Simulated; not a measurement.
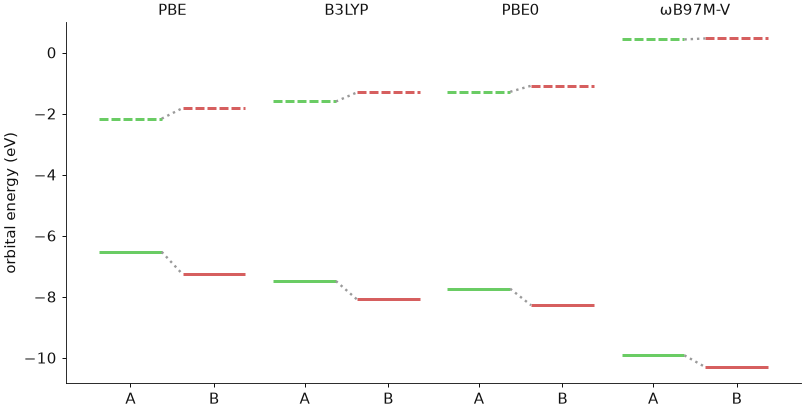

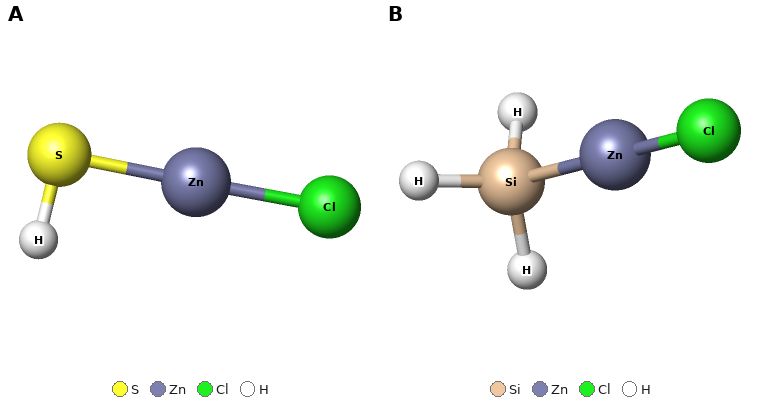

One change: A, ZnHSCl (SMILES [SH][Zn][Cl]), becomes B, ZnSiH₃Cl (SMILES [SiH3][Zn][Cl]). SH on Zn is replaced by SiH₃. HOMO (solid) and LUMO (dashed) computed in def2-TZVPP at PBE0-D4/def2-TZVP geometries, both minima by their frequencies, gas phase. Empty levels above zero depend strongly on the basis.

Q: What does the change do to HOMO and LUMO?

A: PBE: the HOMO falls by 0.73 eV, the LUMO rises by 0.35 eV, and the separation goes from 4.36 to 5.44 eV. B3LYP: the HOMO falls by 0.60 eV, the LUMO rises by 0.30 eV, and the separation goes from 5.88 to 6.78 eV. PBE0: the HOMO falls by 0.54 eV, the LUMO rises by 0.20 eV, and the separation goes from 6.45 to 7.19 eV. ωB97M-V: the HOMO falls by 0.38 eV, the LUMO rises by 0.03 eV, and the separation goes from 10.35 to 10.77 eV.

Q: Do the functionals agree on the effect?

A: They agree on the direction for both levels; the HOMO shift lies between −0.73 and −0.38 eV and the LUMO shift between 0.03 and 0.35 eV, while the separations themselves differ by up to 6.0 eV between functionals.
